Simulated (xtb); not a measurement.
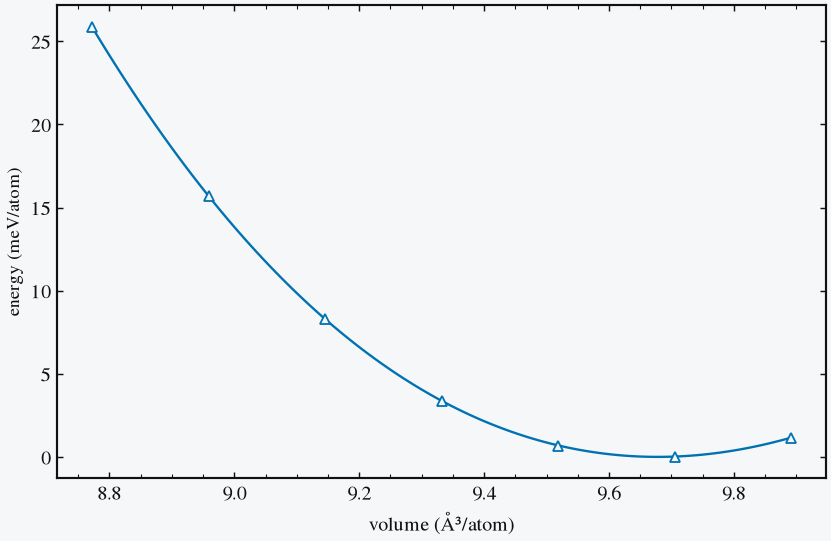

Plotted: energy against volume for ZrO₄, space group I4/m (No. 87) (cell built by us, not taken from a database).

Cell as given: a = 4.099 Å, b = 4.099 Å, c = 4.099 Å, α = 99.46°, β = 99.46°, γ = 132.16°; 5 atoms.

Computed with xtb 6.7.1: interatomic potential or force field; energies at scaled volumes of the given cell, shape and fractions fixed, counted from the fit's minimum, third-order Birch-Murnaghan fit.

- method: GFN-FF
- potentials: GFN FF

### What equilibrium volume and bulk modulus follow from the curve?

A third-order Birch–Murnaghan fit gives V0 = 9.68 Å³/atom, B0 = 81.8 GPa and B′ = 4.4.

Caveats: periodic GFN-FF energy per atom depends on the supercell; shape and atomic fractions are frozen while scaling, which makes layered, chain and framework solids too stiff.

Cost: the xtb run behind this needed 0.65 s of wall time on one thread of Arm Neoverse N1. Command: `xtb POSCAR --gfnff --grad`. The host was shared, so the time is rough.
